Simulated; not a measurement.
# States layer by layer in honeycomb SiC under 2H-WSSe

The density of states of honeycomb SiC under 2H-WSSe, projected onto the atoms of each layer (PBE-D3(BJ), 18 × 18 k-points in the plane). Symbols along the top name the layers, the dashed line is the valence edge. The brightest or darkest 1 % of values share one colour.

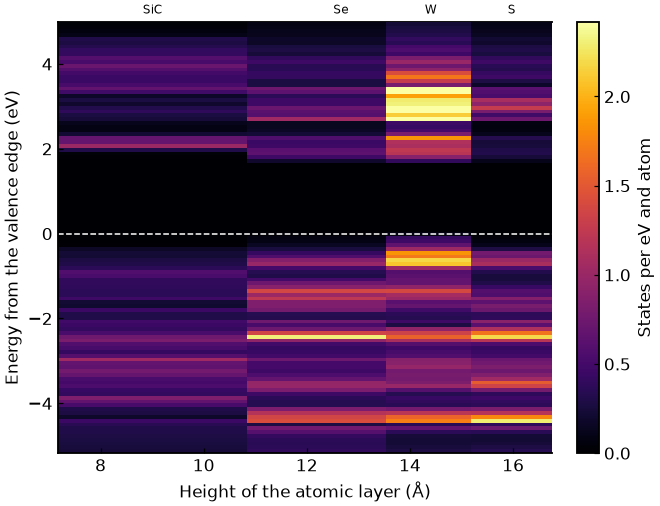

On this mesh of k-points the gap is 1.68 eV, and no layer has states in it. In the top 1 eV of the valence band the W layer at 14.4 Å has the most states per atom (1.06 per eV), in the lowest 1 eV of the conduction band the W layer at 14.4 Å (0.91). Only some of the empty bands were computed, so the map stops below the last of them and may lack states near its top. Spin–orbit coupling is left out. Both sheets share one cell in the plane, so at least one of them is strained.

The run (SCF, bands and DOS, PBE-D3(BJ), SiWCSeS, 5 atoms, k-mesh 18×18×1, cutoff 420 eV) took 27 s on 2 threads of Intel Xeon at 2.70GHz, shared host.
